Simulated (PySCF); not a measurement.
C₅H₂BrN₂P (SMILES N#Cc1cpcc(Br)n1)

Input file:

```
{"job": {"kind": "uv", "xc": "wB97X-D", "basis": "def2-SVPD", "nstates": 8, "ntriplets": 3}, "charge": 0, "multiplicity": 1}
N     -3.285504    -1.170854    -0.677182
C     -2.231848    -0.780730    -0.459760
C     -0.939500    -0.236933    -0.193381
C     -0.813254     1.145974    -0.150405
P      0.688629     1.963505     0.159564
C      1.719141     0.579370     0.349009
C      1.255303    -0.716948     0.240266
Br     2.507429    -2.150599     0.473630
N      0.036712    -1.117571    -0.008719
H     -1.698587     1.744924    -0.319706
H      2.766904     0.742533     0.560721
```

Command:

```sh
OMP_NUM_THREADS=1 python probes_run.py task.json out
```

Geometry: GFN2-xTB.

Computed with PySCF 2.14.0, wB97X-D/def2-SVPD, SCF density, gas phase.

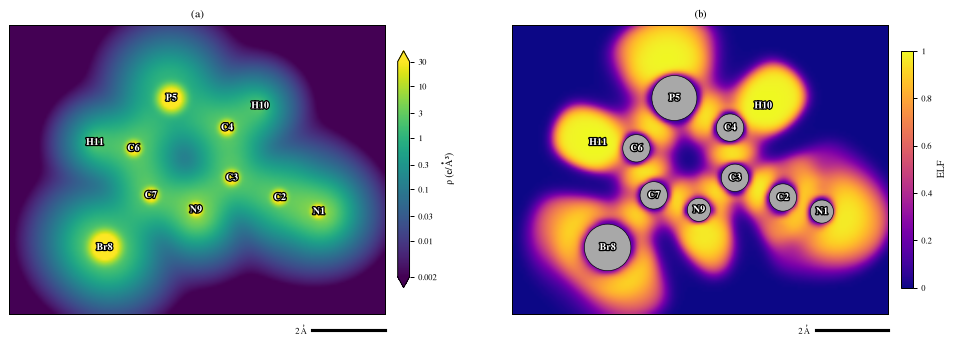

Figure 1. (a) electron density; (b) electron localisation function on the molecular plane. Grey discs cover the atomic cores in the ELF map.

**What do the fields say about this system?**

- The section cuts through N, C, P, Br and H sites.
- C–N (1.14 Å): the density is about 3.6 e/Å³ at the midpoint; the ELF peaks at about 0.90 between the atoms: a short, multiple covalent bond.
- C–C (1.38 Å): ρ is about 2.1 e/Å³ halfway; the ELF peaks at about 0.95 between the atoms; a covalent bond.
- C–P (1.74 Å): ρ is about 1.3 e/Å³ halfway; the ELF peaks at about 0.95 between the atoms, as expected for localised, covalent bonding.
- C–Br (1.92 Å): the density is about 1.1 e/Å³ at the midpoint; the ELF peaks at about 0.90 between the atoms (a covalent bond).
- C–H (1.08 Å): ρ is about 2 e/Å³ halfway; the ELF climbs to about 1 towards the hydrogen, as it does in any bond to H: an ordinary covalent bond to hydrogen.
- The ELF also peaks beside Br8, N9, N1 and P5, away from the bonds: lone-pair regions.

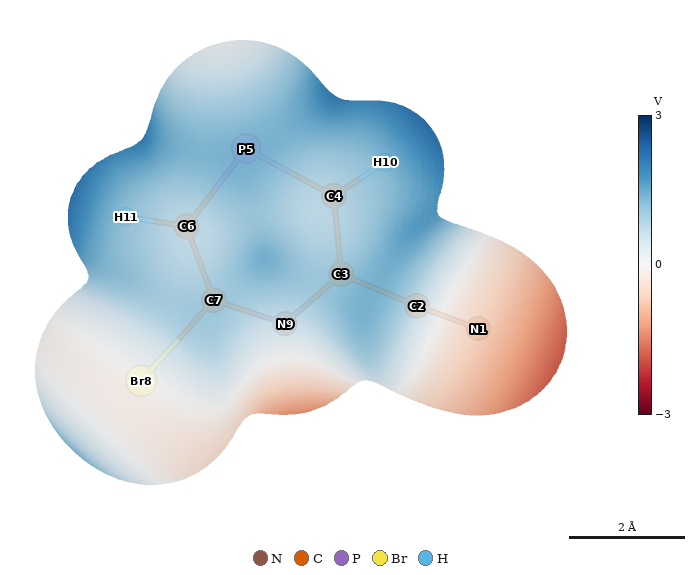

Figure 2. The molecular electrostatic potential painted on the density surface at 0.004 e/bohr³, seen across its widest extent; the colour scale runs from red (negative) to blue (positive).

**Describe the electrostatic potential map.**

The most negative region (about −1.8 V) lies over N1, the most positive (about +2.2 V) over H10 and H11. Br8 shows a σ-hole: about +1.6 V at the tip opposite its bond, against about −0.2 V on its flanks. N1 is a likely acceptor of a hydrogen bond.

**How polar is the molecule by this calculation?**

Its dipole moment is 4.55 D.

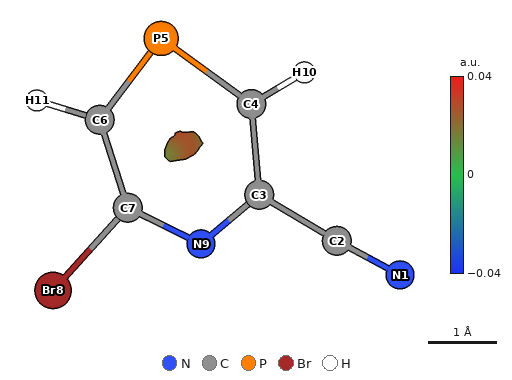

Figure 3. Non-covalent interaction (NCI) plot: the surface where the reduced density gradient is 0.5, for densities under 0.05 a.u., coloured by sign(λ₂)ρ; seen at a tilt.

**What holds or crowds the atoms apart from the covalent bonds?**

Inside the ring or cage of C3, C4, P5, C6, C7 and N9: steric crowding (red).

Time and hardware: the TDDFT wB97X-D/def2-SVPD run behind this (11 atoms in its input) took 62 s (wall time) on one thread of Arm Neoverse V1, with a peak memory of 0.98 GiB. The host was shared, so the time is rough.
